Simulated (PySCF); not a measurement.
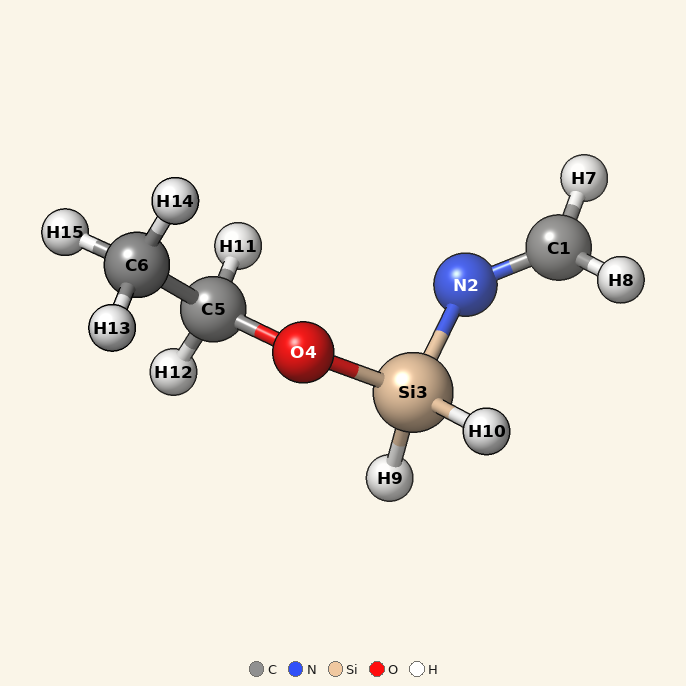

The geometry was computed by an optimisation with PBE0-D3(BJ)/def2-SVP. No frequency run is at hand to confirm it as a minimum. Method: B3LYP/pcJ-1 indirect spin-spin coupling, non-relativistic, gas phase (PySCF 2.14.0). Isotopes: 13C, 1H, 15N, 17O, 29Si.

Give the spin–spin coupling constants of these pairs, with the number of bonds between them: N2/Si3, Si3/O4, Si3/H9, N2/O4, N2/H7, N2/H8, N2/C5, Si3/H11.

| pair | bonds apart | J (Hz) |
| --- | --- | --- |
| N2, Si3 | 1 | −5.0 |
| Si3, O4 | 1 | −32.7 |
| Si3, H9 | 1 | −246.6 |
| N2, O4 | 2 | 0.5 |
| N2, H7 | 2 | −10.6 |
| N2, H8 | 2 | 3.5 |
| N2, C5 | 3 | −0.9 |
| Si3, H11 | 3 | −1.8 |

The B3LYP/pcJ-1 indirect spin-spin coupling run behind this (15 atoms in its input) took 68 s of wall time on one thread of Arm Neoverse V2, with a peak memory of 1 GiB. The host was shared with other jobs.
